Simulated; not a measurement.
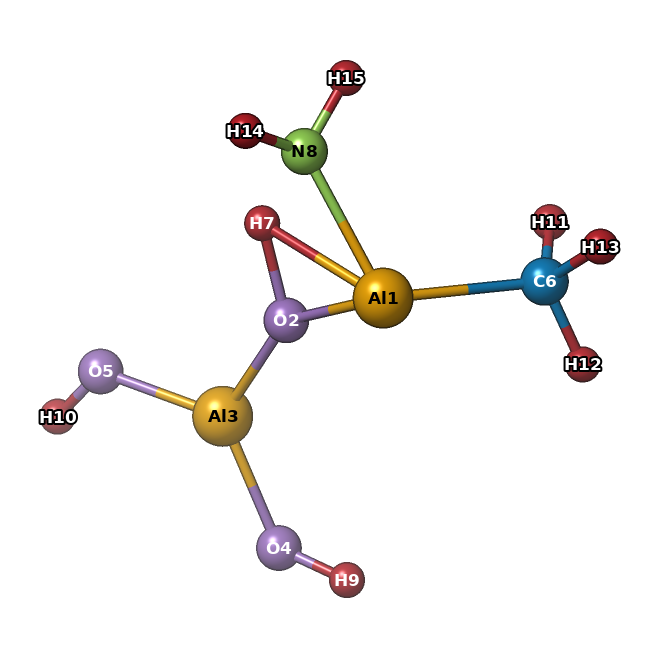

The picture comes from a calculation with the program.

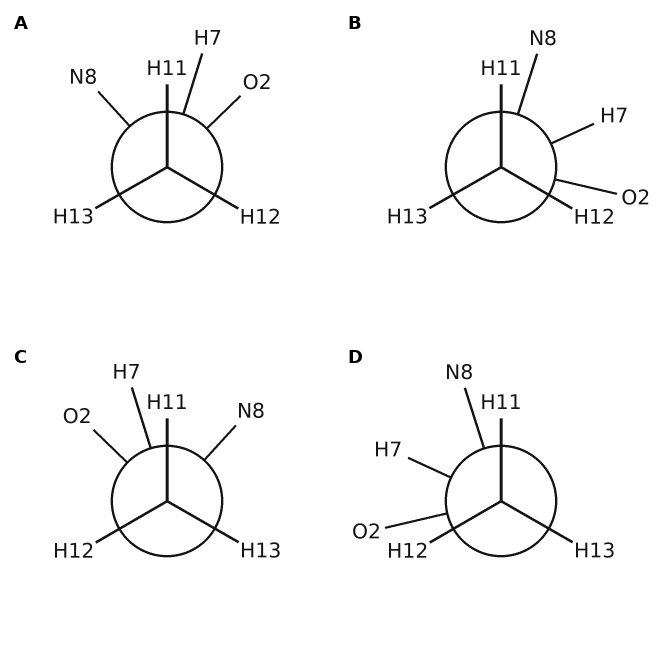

Depth is shown by fading: the farther an atom, the more it takes the colour of the background. Bonds that would overlap in a projection are set slightly apart. Charge 0, doublet. Geometry: start.

### Which Newman projection shows the view along C6–Al1, with C6 in front?

A. The torsion angle H11–C6–Al1–O2 is 46°, synclinal (gauche).

Run time: the PBE0-D4/def2-SVP run behind this (15 atoms in its input) needed 3.4 min of wall time on 4 threads of AMD EPYC 7R13. The host was shared, and the program was a development build.
